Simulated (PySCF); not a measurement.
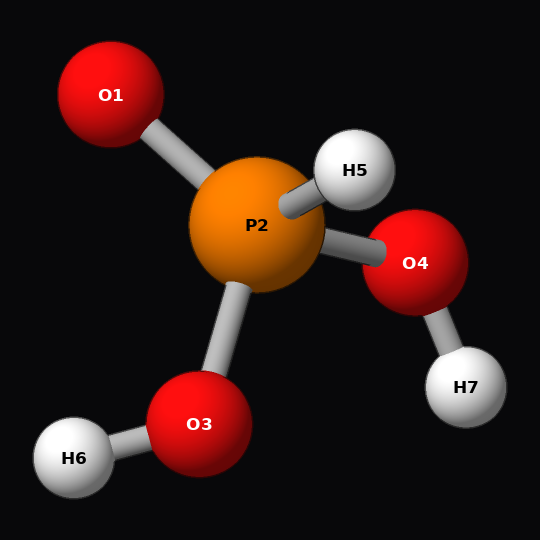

The questions are on isotropic NMR shieldings of the H atoms. Geometry: a frame of a GFN2-xTB molecular-dynamics simulation, not a minimum. Properties computed with GIAO PBE0/pcSseg-1 NMR shielding, non-relativistic, gas phase (PySCF 2.14.0).

List the isotropic NMR shieldings of the H atoms.

```json
{"atom": "H5", "σ (ppm)": "24.21"}
{"atom": "H6", "σ (ppm)": "28.58"}
{"atom": "H7", "σ (ppm)": "27.21"}
```

Time and hardware: the PBE0/pcSseg-1 NMR shielding run behind this (7 atoms in its input) took 9.3 s on one thread (processor not recorded).
